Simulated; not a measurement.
# Band gap in an electric field: 1T-MgBr₂ bilayer, AA

Runs of 1T-MgBr₂ bilayer, AA, by PBE; each point is a run of its own.

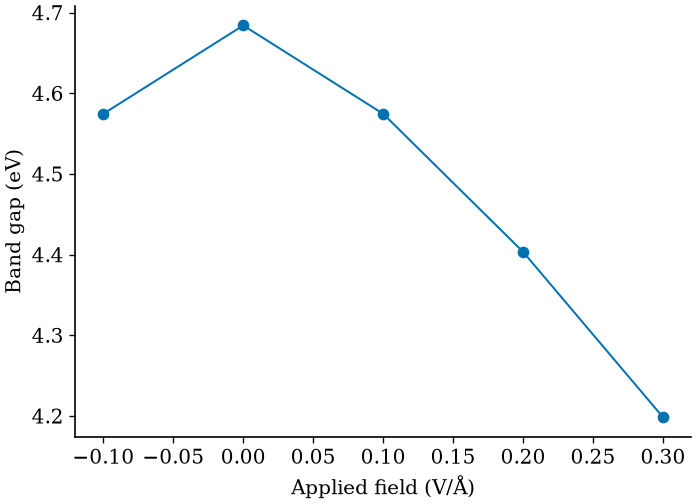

Without a field the gap is 4.68 eV; at 0.3 V/Å it is 4.20 eV.

Values given without a source come from calculations.

Measured cost of this study's runs, whether or not they are used above (PBE-D3(BJ), MgBr2, 6 atoms, k-mesh 12×12×1, cutoff 420 eV), all on 4 threads of Intel Xeon at 2.50GHz (Skylake/Cascade Lake), shared host:

| run | runs | wall time |
| --- | --- | --- |
| SCF, bands and DOS | 1 | 21 s |
| SCF and bands | 4 | 22 to 24 s each |
